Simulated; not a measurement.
## Single-point calculation of CH₅GaO₂ (charge +1)

The run: single-point calculation of CH₅GaO₂, charge +1, multiplicity 2. Method and program: HF/def2-SVP, UHF.

The geometry was optimised with r2SCAN/def2-SVP.

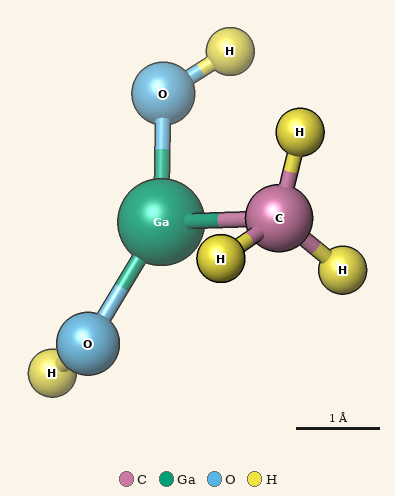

The input geometry (ball-and-stick view, seen at a tilt). Sticks mark near contacts. Bond lengths as drawn: C–Ga 2.14 Å, C–H 1.09 to 1.10 Å, Ga–O 1.73 to 1.75 Å and H–O 0.97 Å.

### The input
```yaml
crystal:
  periodic: [false, false, false]
  atoms:
    - {symbol: C, position_ang: [0.036575, 0.744131, -1.202276]}
    - {symbol: Ga, position_ang: [0.071684, -0.426918, 0.593924]}
    - {symbol: O, position_ang: [0.952429, -1.879858, 0.248212]}
    - {symbol: O, position_ang: [-0.584565, 0.556651, 1.883417]}
    - {symbol: H, position_ang: [-0.795709, 0.236747, -1.711121]}
    - {symbol: H, position_ang: [1.057522, 0.422177, -1.465698]}
    - {symbol: H, position_ang: [-0.107454, 1.793101, -0.924227]}
    - {symbol: H, position_ang: [0.786466, -2.662697, 0.801247]}
    - {symbol: H, position_ang: [-1.328548, 1.170565, 1.759623]}
basis:
  gaussian:
    orbitals: def2-SVP
total_charge: 1
magnetization:
  spin_polarized: true
  initial_magnetization: 1
hamiltonian:
  xc: hf
```

Launch command:
```bash
dft run job.yaml --threads 1 --pin off --max-ram 3480MiB --events-out events.jsonl --progress --plain --runs-dir runs
```

### The program's output
```
Functional definition: HF
  name "HF"
  exchange = exact_x
  correlation = 0
985 factors; integrals over basis functions are off by at most 1.2e-3 eV
mean field evaluation 1: about -57491.2382 eV, gradient 4.8e1 eV
mean field evaluation 2: about -57491.2406 eV, gradient 4.8e1 eV
mean field evaluation 4: about -57499.8962 eV, gradient 3.1e0 eV
mean field evaluation 8: about -57499.9844 eV, gradient 2.4e-1 eV
mean field evaluation 16: about -57495.9638 eV, gradient 6.4e0 eV
mean field evaluation 32: about -57495.4203 eV, gradient 3.6e1 eV
mean field -57499.98588173 eV, -2113.0855062634 hartree, gradient 2.2e-5 eV, S^2 0.766115; 0 other end points of the search recorded, 0 dependent functions left out
reference -57499.98588173 eV, -2113.0855062634 hartree; 29, 28 occupied and 70, 71 virtual orbitals, 985 factors
Total energy: -57499.98588173 eV, -2113.0855062634 hartree
```

### Summary

- outcome: converged
- total energy: −2113.085506 hartree
- basis functions: 99
- ⟨S²⟩: 0.766
- SCF solution under orbital rotations: stable
- hardware: 1 thread of Arm Neoverse V2, 128 GiB of memory available, shared host
- wall time: 4.2 s
- peak memory: 0.23 GiB
